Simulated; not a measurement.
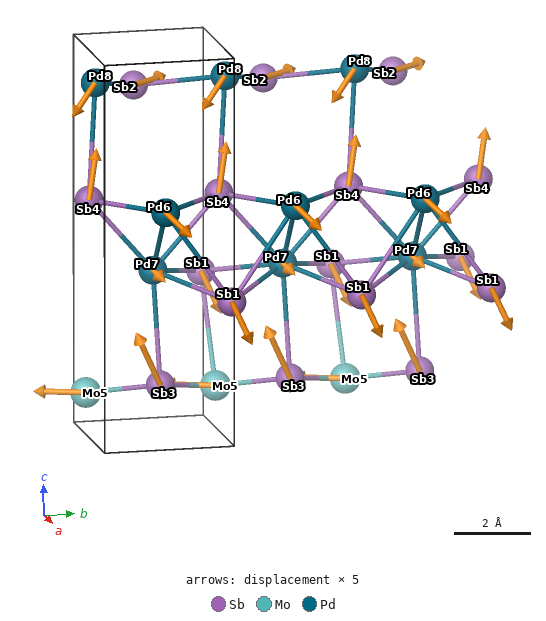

This is a relaxation of a crystal of Sb₄MoPd₃ (built on the Ca4GaSi3-25 type type). The starting structure is drawn; orange arrows show the displacements (the part carried along by the change of the cell is left out), 5 times their true length.

The picture is a ball-and-stick view of the cell of the calculation, repeated 1 × 3 × 1 with one cell outlined, seen slightly off an axis.

Case: shaken.

These are results of DFT, PBEsol, plane waves, PAW, not measurements.

Input file:
```yaml
crystal:
  lattice:
    - [4.1475353842, 0.0328576301, -0.0044540744]
    - [0.0284277003, 3.4894439745, 0.0293992589]
    - [-0.0113060926, 0.0862553336, 10.4629875009]
  atoms:
    - { symbol: Sb, position: [0.0075299993, -0.020786547, 0.3731378609] }
    - { symbol: Sb, position: [0.0512122162, 0.4501949268, 0.8655799704] }
    - { symbol: Sb, position: [0.494876043, 0.5496548226, 0.1258849396] }
    - { symbol: Sb, position: [0.5278642795, -0.0062735359, 0.6153231109] }
    - { symbol: Mo, position: [0.0403694805, 0.0839107616, 0.0782110688] }
    - { symbol: Pd, position: [-0.015138692, 0.4748216762, 0.6106054351] }
    - { symbol: Pd, position: [0.4972169698, 0.4931139548, 0.4228639587] }
    - { symbol: Pd, position: [0.5131939612, 0.04493109, 0.9158820815] }
kpoints:
  mp_grid: { grid: [4, 6, 2] }
hamiltonian:
  xc: pbesol
scf:
  occupations: { method: fermi_dirac, width: 0.05 }
relax:
  f_tol: 0.01
  cell: {}
  max_steps: 120
output:
  write_density: true
  write_potential: true
  elf: true
  volumetric_format: npy
```

Launched with:
```bash
dft run input.yaml --threads 4 --pin off --max-ram 4608MiB --backend cpu --events-out ev --progress --plain --runs-dir out
```

Question: What did the optimiser do to the structure, and how much energy did it gain?

Answer: Over 8 accepted moves (9 points after the start) the energy falls by 1.917 eV per cell of the calculation. The largest force component goes from 2.8 to 0.0017 eV/Å. Pressure: 10.51 GPa at the start and −0.01 GPa at the end. At 1 point the geometry stayed and the basis and grid were re-selected for the new cell (energy shift of 0.3 meV per cell of the calculation at most each time). The atom that moves furthest relative to the cell is Sb3 (0.35 Å along [1 −3 2]). Largest moves by element: Sb 0.35 Å, Mo 0.29 Å, Pd 0.22 Å. The drawn cell changes as follows: a 4.148 → 4.128 Å (−0.5 %), b 3.490 → 3.521 Å (+0.9 %), c 10.463 → 10.477 Å (+0.1 %), α 89.0° → 90.0°, β 90.1° → 90.0°, γ 89.1° → 90.0°; the volume changes by +0.6 %. Some distances before and after: Sb4–Pd8 3.154 → 2.700 Å, Sb3–Pd8 2.775 → 3.214 Å, Sb3–Pd8 (another image) 2.839 → 3.214 Å, Sb3–Pd7 3.110 → 2.749 Å. The space group (tolerance 0.01 Å) goes from P1 (No. 1) to Pmm2 (No. 25). The run took 71 s on 4 threads of Arm Neoverse V2 (shared host), peak memory 0.69 GiB.

Limits of the set-up: the k-point mesh may be coarse for a cell with partly filled bands.
